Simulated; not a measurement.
## Single-point calculation, with input and output: Nb₂Cl₃

- system: Nb₂Cl₃ (P-3m1, 5 atoms in the cell)
- method: DFT PBE, scalar-relativistic, plane waves, PAW, spin-polarised

The structure was built on a prototype by a generator; it need not be a known phase. It belongs to a series of runs on one base structure; here: A-type sesquioxide type (P-3m1, No. 164). Figures and captions count atoms from 1; the log counts them from 0 in places.

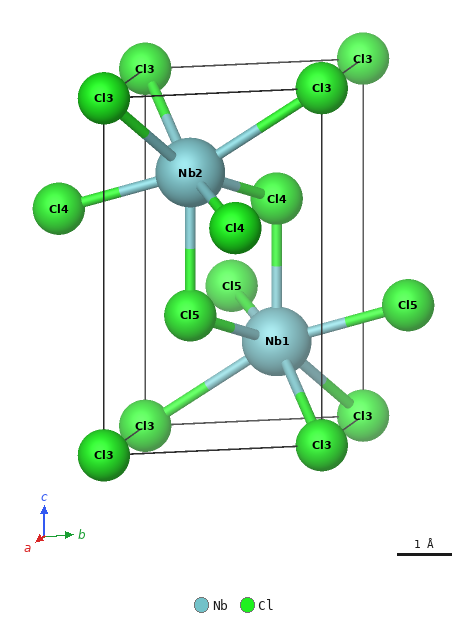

**Figure 1.** The input geometry (ball-and-stick view of the cell of the calculation, seen slightly off an axis; bonded neighbours outside the cell are drawn too; atoms are numbered from 1 in the order of the input).

### Input file
```yaml
crystal:
  lattice:
    - [4.2981617067, 0.0, 0.0]
    - [-2.1490808534, 3.7223172276, 0.0]
    - [0.0, 0.0, 6.6872414371]
  atoms:
    - { symbol: Nb, position: [0.3333333333, 0.6666666667, 0.245] }
    - { symbol: Nb, position: [0.6666666667, 0.3333333333, 0.755] }
    - { symbol: Cl, position: [0.0, 0.0, 0.0] }
    - { symbol: Cl, position: [0.3333333333, 0.6666666667, 0.645] }
    - { symbol: Cl, position: [0.6666666667, 0.3333333333, 0.355] }
basis:
  ecutwfc: 420
kpoints:
  mp_grid: { grid: [6, 6, 4] }
hamiltonian:
  xc: pbe
scf:
  occupations: { method: gaussian, width: 0.1 }
  lower_state_search: "off"
output:
  forces: true
  stress: true
  eigenvalues: true
  populations: true
magnetization:
  spin_polarized: true
```

Run on 1 thread of Arm Neoverse V1, 24 GiB of memory available, shared host.

Launch command:
```bash
dft run input.yaml --threads 1 --pin off --max-ram 2560MiB --backend cpu --events-out ev --progress --plain --runs-dir out
```

### What the program printed
```
band count auto-derived: 32 (N_el = 47.0; filled up to band 24; 29 by the electrons, moments and atoms)
Engine: dft, aarch64-unknown-linux-gnu
Pseudopotentials: kind: paw
Pseudopotential: Nb, paw, valence charge 13, recommended cutoff 420 eV (normal), Nb.paw
Pseudopotential: Cl, paw, valence charge 7, recommended cutoff 420 eV (normal), Cl.paw
Functional definition: PBE
  parameter kappa = 0.804
  parameter beta = 0.06672455060314922
  exchange = pbe_x(kappa = kappa, mu = beta*pi^2/3)
  correlation = pbe_c(beta = beta)
Crystal: 5 atoms, lattice volume = 106.990 Å³
Basis set: ecut = 420 eV, 2069 PW (Γ), exchange–correlation on 60×60×90 points (8 copies of the dense FFT grid, shifted against one another)
Bands: 32, of which v1, the nominal top of the filled ones, is band 24 counted from 1 (23 counted from 0)
Symmetry: 12 space group operations
Space group: P-3m1 (ITA 164), of the structure as read, at distance tolerance 4.7e-5 Å
k-points: 24 of 144
Non-local potential: Nb, projectors of the file, l = 0: 3, l = 1: 2, l = 2: 2, l = 3: 1
Non-local potential: Cl, projectors of the file, l = 0: 2, l = 1: 2, l = 2: 2
PAW form: soft (Blöchl's): semilocal exchange-correlation on the pseudo side does not see the compensation charge
PAW one-centre angular grid: Nb, 590 points (default); XC on 64 Gauss nodes
PAW one-centre angular grid: Cl, 110 points (default); XC on 64 Gauss nodes
Initial density: superposition of atomic densities (chi_scale 0.1, normalization cell, long waves kept (reshape's long-wave potential 0.04 eV rms))
Initial wavefunctions: pseudopotential atomic-orbital guess
Functional: x = pbe(κ = 0.804, μ = 0.2195149727645171), c = pbe(β = 0.06672455060314922)
SCF iter   1: F=—  HF=-12343.426308 eV  |F-HF|=—  |Δ(HF+E_count)|=         —  Δρ=3.69e-2 (↑3.69e-2 ↓3.69e-2)  dr2=8.02e0  dr2_m=0.00e0  M=0.000 μB ∫|m|=0.000 μB  β_m=0.30  ethr=3.10e-3  ⟨swp⟩=6.1  Hψ=3416  notcnv=0
preconditioner: auto → Kerker (q_TF=auto, 2.379 Å⁻¹)  [metal: Δε(μ)=0.018 eV  Ē_g=7.908 eV  σ=0.100 eV  W_gap=0.10  n_scr=22 (ndim 8)  ℏωp=20.0 eV  f_vac=0.005  D(μ)=10.25/eV (n_scr^D=134)]
spin=Collinear: Kerker preconditioning applied to the charge; magnetization (m = ρ↑ − ρ↓) channel mixes plain (no charge-response kernel on spin).
SCF iter   2: F=—  HF=-12342.162360 eV  |F-HF|=—  |Δ(HF+E_count)|=    1.26e0  Δρ=2.11e-2 (↑2.11e-2 ↓2.11e-2)  dr2=2.25e0  dr2_m=0.00e0  M=0.000 μB ∫|m|=0.000 μB  β_m=0.46  ethr=3.10e-3  ⟨swp⟩=2.7  Hψ=1391  notcnv=0  defer=38
SCF iter   3: F=—  HF=-12338.596495 eV  |F-HF|=—  |Δ(HF+E_count)|=    3.57e0  Δρ=6.44e-2 (↑6.44e-2 ↓6.02e-2)  dr2=3.06e-1  dr2_m=3.71e0  M=7.000 μB ∫|m|=7.000 μB  ethr=3.10e-3  ⟨swp⟩=2.1  Hψ=1238  notcnv=0  defer=38
Mixer restart at iter 3: flushing history
SCF iter   4: F=—  HF=-12342.103966 eV  |F-HF|=—  |Δ(HF+E_count)|=         —  Δρ=1.09e-2 (↑1.04e-2 ↓1.09e-2)  dr2=3.56e-1  dr2_m=3.07e-2  M=6.509 μB ∫|m|=6.510 μB  β_m=0.46  ethr=6.51e-4  ⟨swp⟩=4.2  Hψ=4277  notcnv=0  defer=75
SCF iter   5: F=—  HF=-12342.065942 eV  |F-HF|=—  |Δ(HF+E_count)|=   3.80e-2  Δρ=6.79e-3 (↑5.60e-3 ↓6.79e-3)  dr2=1.29e-1  dr2_m=1.24e-2  M=6.436 μB ∫|m|=6.440 μB  β_m=0.73  ethr=6.51e-4  ⟨swp⟩=2.0  Hψ=2166  notcnv=0  defer=57
SCF iter   6: F=—  HF=-12342.057226 eV  |F-HF|=—  |Δ(HF+E_count)|=   8.72e-3  Δρ=1.62e-3 (↑1.62e-3 ↓1.47e-3)  dr2=1.37e-2  dr2_m=1.50e-3  M=6.274 μB ∫|m|=6.290 μB  β_m=0.87  ethr=2.75e-4  ⟨swp⟩=2.3  Hψ=2111  notcnv=0  defer=57
SCF iter   7: F=—  HF=-12342.058909 eV  |F-HF|=—  |Δ(HF+E_count)|=   1.68e-3  Δρ=7.47e-4 (↑7.47e-4 ↓6.46e-4)  dr2=2.42e-3  dr2_m=2.83e-4  M=6.169 μB ∫|m|=6.188 μB  β_m=0.93  ethr=2.92e-5  ⟨swp⟩=2.3  Hψ=2275  notcnv=0  defer=57
SCF iter   8: F=—  HF=-12342.060322 eV  |F-HF|=—  |Δ(HF+E_count)|=   1.41e-3  Δρ=3.61e-4 (↑3.61e-4 ↓3.33e-4)  dr2=1.50e-4  dr2_m=8.22e-5  M=6.072 μB ∫|m|=6.092 μB  β_m=0.97  ethr=5.14e-6  ⟨swp⟩=2.0  Hψ=2095  notcnv=0  defer=57
SCF iter   9: F=—  HF=-12342.060730 eV  |F-HF|=—  |Δ(HF+E_count)|=   4.08e-4  Δρ=2.07e-4 (↑2.07e-4 ↓1.46e-4)  dr2=5.10e-5  dr2_m=2.29e-5  M=6.024 μB ∫|m|=6.044 μB  β_m=0.98  ethr=3.20e-7  ⟨swp⟩=2.0  Hψ=2515  notcnv=0  defer=57
SCF iter  10: F=—  HF=-12342.060776 eV  |F-HF|=—  |Δ(HF+E_count)|=   4.68e-5  Δρ=4.83e-5 (↑4.83e-5 ↓4.40e-5)  dr2=7.61e-6  dr2_m=1.37e-6  M=6.000 μB ∫|m|=6.020 μB  β_m=0.99  ethr=1.08e-7  ⟨swp⟩=2.0  Hψ=2499  notcnv=0  defer=57
SCF iter  11: F=—  HF=-12342.060782 eV  |F-HF|=—  |Δ(HF+E_count)|=   5.93e-6  Δρ=2.92e-5 (↑2.92e-5 ↓2.04e-5)  dr2=1.27e-6  dr2_m=4.33e-7  M=5.995 μB ∫|m|=6.015 μB  β_m=1.00  ethr=1.62e-8  ⟨swp⟩=2.0  Hψ=2085  notcnv=0  defer=57
SCF iter  12: F=-12342.060785 eV  HF=-12342.060785 eV  |F-HF|=1.37e-7  |Δ(HF+E_count)|=   2.37e-6  Δρ=4.58e-6 (↑4.58e-6 ↓3.80e-6)  dr2=7.37e-8  dr2_m=3.69e-9  M=5.991 μB ∫|m|=6.011 μB  ethr=2.13e-10  ⟨swp⟩=6.3  Hψ=7164  notcnv=0
SCF 1 converged in 12 iterations: F = -12342.060785 eV  dr2 = 7.37e-8
  greatest PAW one-centre occupation: 0.998 electrons in one spin orbital (limit 2), on the Nb atom at site 1 (counted from 0), in its partial waves of l = 0
```

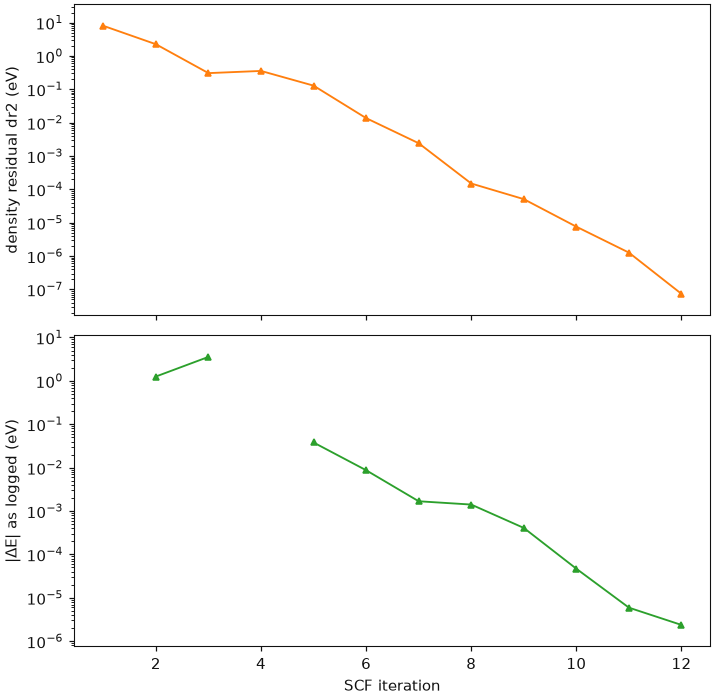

**Figure 2.** Convergence of the self-consistent field: density residual dr2 and size of the energy change against the SCF iteration. The residual falls almost steadily, with no more than small rises.

```
SCF converged after 12 iterations
Magnetization: 5.9907 μB (26.4953 up, 20.5047 down)
Absolute magnetization: 6.0115 μB (∫|ρ↑−ρ↓|, with the PAW one-centre terms)
Spin contamination: 0.0296 ħ² per cell (⟨S²⟩ above its minimum at these occupations)
Per-site moments (μB) at R_I (Å): [(1.84621480025627, 1.0676633981607382), (1.84621480025627, 1.0676633981607382), (0.08170540964402837, 1.2266126071094992), (0.04516471234048269, 1.0676633981607382), (0.04516471234048252, 1.0676633981607382)]
Free energy (F): -12342.060785 eV
Harris-Foulkes:  -12342.060785 eV  (|F-HF|=1.37e-7)
Internal energy: -12342.027916 eV  (E = F + TS)
E sigma→0 (E₀):  -12342.044350 eV
Entropy (-TS):   -0.032869 eV (-6.574 meV/atom)
Fermi energy:    10.993623 eV
--- Per-component energies (eV) ---
  E_band       = -320.423426
  E_kinetic    = 1272.435140
  E_local      = -2630.046185  (includes V_loc(G=0)·N_el)
  E_nonlocal   = 335.242025
  E_hartree    = 848.831994
  E_xc         = -668.767797
  E_vxc        = -787.440379  (∫ρ·V_xc dr)
  E_paw        = -8127.529821  (= ΣΔE_a)
  E_vpaw       = -208.283003  (= ΣTr[D̂ρ^β])
  E_aug_tail   = 0.000284  (compensation charges beyond the density's cutoff)
  E_ewald      = -3372.193556
  E_smearing   = -0.032869  (= −TS)
  E_closure    = 0.000000  (closes the sum)
  Σ components = -12342.060785   (vs F -12342.060785, Δ=0.00e0)
--- Forces (eV/Å), atoms counted from 1 ---
  atom   1  Nb    -0.00000000     0.00000000    -1.05343688
  atom   2  Nb     0.00000000     0.00000000     1.05343688
  atom   3  Cl     0.00000000     0.00000000     0.00000000
  atom   4  Cl    -0.00000000    -0.00000000     0.51065524
  atom   5  Cl     0.00000000     0.00000000    -0.51065524
  max |Σ_I F_I| component: 4.63e-18 eV/Å
--- Stress (GPa, compression-positive) ---
       -0.405283       0.000000       0.000000
        0.000000      -0.405283      -0.000000
        0.000000      -0.000000       3.174133
  P = ⅓ Tr σ = 0.7879 GPa (7.879 kbar)
--- Band table (eV; the first three rows and the last of 48) ---
  k-point 0 ↑: bands = ["-45.2952", "-45.2928", "-21.5498", "-21.5284", "-21.5284", "-21.5203", "-21.5203", "-21.4965", "-7.9096", "-7.0194", "-6.5634", "3.3134", "3.4019", "3.4019", "3.8167", "3.8167", "3.8319", "5.5490", "5.5490", "6.0128", "9.0311", "9.0311", "9.4971", "10.1864", "10.1864", "10.6508", "10.9179", "11.6698", "11.6698", "12.5212", "12.5212", "13.9233"]
  k-point 1 ↑: bands = ["-45.2949", "-45.2931", "-21.5424", "-21.5272", "-21.5272", "-21.5215", "-21.5215", "-21.5041", "-7.8552", "-7.1388", "-6.4943", "3.0292", "3.2727", "3.2727", "4.0152", "4.0152", "4.2393", "5.4633", "5.4633", "5.6496", "9.2005", "9.2005", "9.7966", "9.9558", "9.9558", "11.0078", "11.3273", "11.7421", "11.7421", "12.6539", "12.6539", "13.6767"]
  k-point 2 ↑: bands = ["-45.2940", "-45.2940", "-21.5283", "-21.5249", "-21.5249", "-21.5239", "-21.5239", "-21.5184", "-7.7854", "-7.2569", "-6.4419", "2.8582", "3.1895", "3.1895", "4.1795", "4.1795", "4.7022", "5.1535", "5.3676", "5.3676", "9.4547", "9.4547", "9.6853", "9.6853", "9.9964", "11.5084", "11.7122", "11.7122", "12.1394", "12.8856", "12.8856", "13.2742"]
  k-point 23 ↓: bands = ["-43.8745", "-43.8745", "-19.9905", "-19.9905", "-19.9735", "-19.9718", "-19.7814", "-19.7814", "-7.1699", "-7.1699", "-6.5294", "3.0774", "3.0774", "3.1834", "4.9023", "4.9023", "5.0117", "5.0949", "5.2318", "5.2318", "11.0710", "11.1405", "12.1209", "12.1515", "12.1515", "12.5931", "12.5931", "12.9236", "12.9236", "13.2911", "15.4695", "15.4695"]
--- Löwdin populations: 5 sites ---
  site symbol       q [e]    m [muB]
     0     Nb     12.6035     2.8662
     1     Nb     12.6035     2.8662
     2     Cl      7.2719     0.0370
     3     Cl      7.0941     0.0175
     4     Cl      7.0941     0.0175
  spilling = 0.007086 (of n_electrons = 47.000000)
```

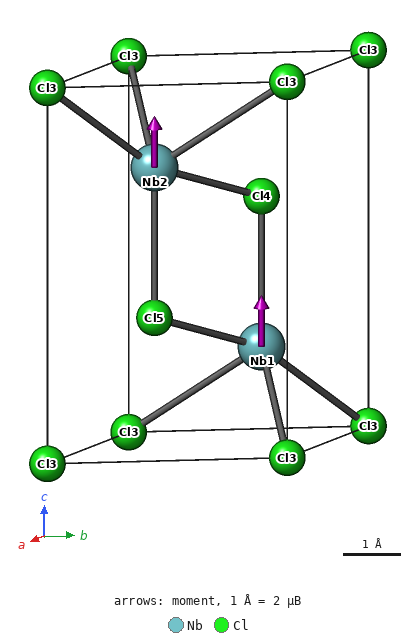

**Figure 3.** Magnetic moments of the sites as pink arrows (ball-and-stick view of the cell of the calculation, seen slightly off an axis; atoms are numbered from 1 in the order of the input); small moments hardly show. The run is collinear, so the axis drawn is arbitrary. Site moments: Nb1, Nb2 (1.85 μB); Cl3 (0.08 μB). They are counted near the atoms and needn't add up to the moment of the cell.

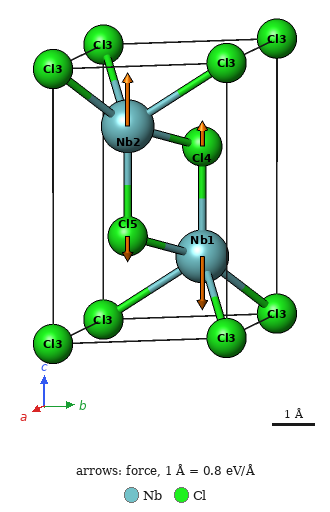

**Figure 4.** Forces on the atoms as orange arrows (ball-and-stick view of the cell of the calculation, seen slightly off an axis; atoms are numbered from 1 in the order of the input). The largest act on Nb1, Nb2 (1.05 eV/Å); Cl4, Cl5 (0.51 eV/Å). The geometry is not a stationary point of this energy.

### Results in brief

```csv
quantity,value
outcome,converged
space group (tolerance 0.01 Å),P-3m1 (164)
electrons treated,47
free energy,−12342.0608 eV
Fermi energy,10.994 eV
gap on the k-point mesh,none (metallic)
net moment of the cell,5.99 μB
integrated absolute moment,6.01 μB
pressure,0.79 GPa
largest force (length of the vector),1.053 eV/Å
wall time,12 s
peak memory,0.41 GiB
```

### Notes

The program warns: spin is on but no starting moments are given.
